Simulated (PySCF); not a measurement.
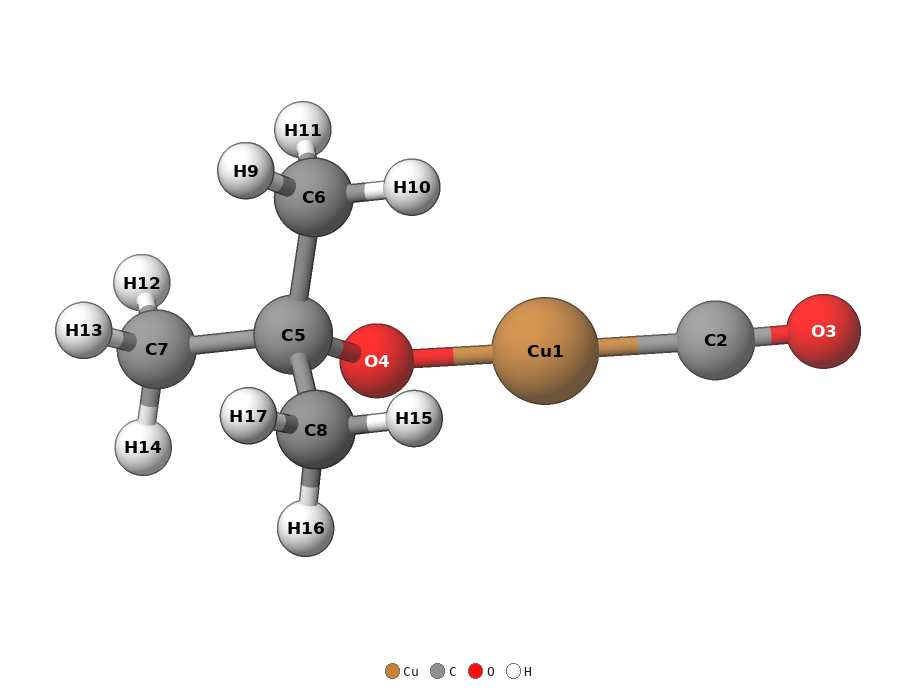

Charge 0, singlet. The geometry was computed by an optimisation with PBE0-D3(BJ)/def2-SVP. No frequency run is at hand to confirm it as a minimum. Level of theory: delta-SCF UKS SCAN, pcX-2 on the ionised atom (unc-x2c-TZVPall on a metal), pcseg-1 elsewhere, spin-free X2C (PySCF 2.14.0).

Give the core-electron binding energies (to vacuum; p and d levels without spin–orbit splitting) of Cu1 2p, C2 1s, O3 1s, O4 1s, C5 1s, C6 1s.

| atom | level | binding energy (eV) |
| --- | --- | --- |
| Cu1 | 2p | 946.4 |
| C2 | 1s | 293.8 |
| O3 | 1s | 540.5 |
| O4 | 1s | 535.9 |
| C5 | 1s | 291.3 |
| C6 | 1s | 290.0 |

The PySCF run behind this (17 atoms in its input) took 2.2 min (wall time) on one thread of Arm Neoverse V1, with a peak memory of 0.86 GiB. The host was shared with other jobs, which can slow a run.
